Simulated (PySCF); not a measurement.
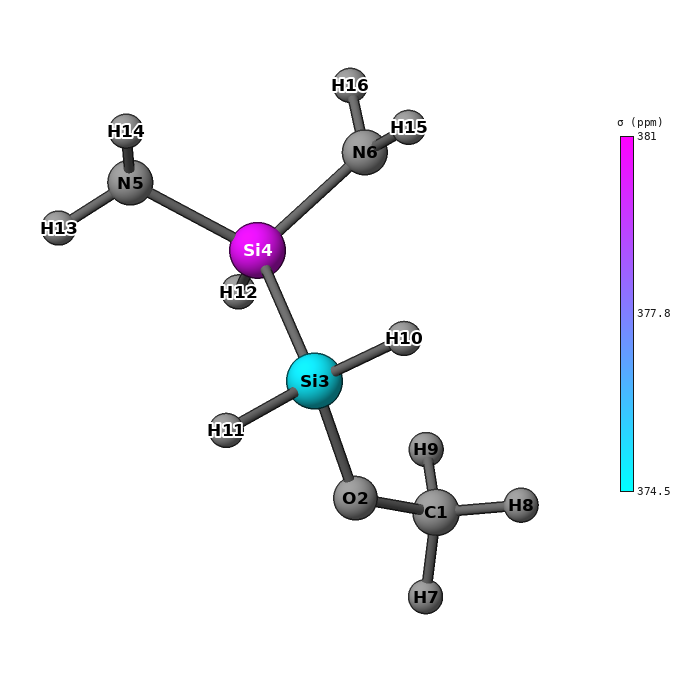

Atoms are coloured by their isotropic NMR shieldings (Si only, the others grey). The computed structure is the end point of a GFN2-xTB optimisation. No frequency run is at hand to confirm it as a minimum. Properties computed with GIAO PBE0/pcSseg-1 NMR shielding, non-relativistic, gas phase (PySCF 2.14.0).

Give the isotropic NMR shieldings of the Si atoms atom by atom.

```tsv
atom	σ (ppm)
Si3	375.0
Si4	380.5
```

The geometry is semi-empirical. Around Si such bond lengths and angles can be off by a tenth of an ångström or more and by several degrees, and values that hang on the shape move with them.

Cost: the PBE0/pcSseg-1 NMR shielding run behind this (16 atoms in its input) took 16 s of wall time on one thread of Arm Neoverse V2, with a peak memory of 0.75 GiB. The host was shared, so the time is rough.
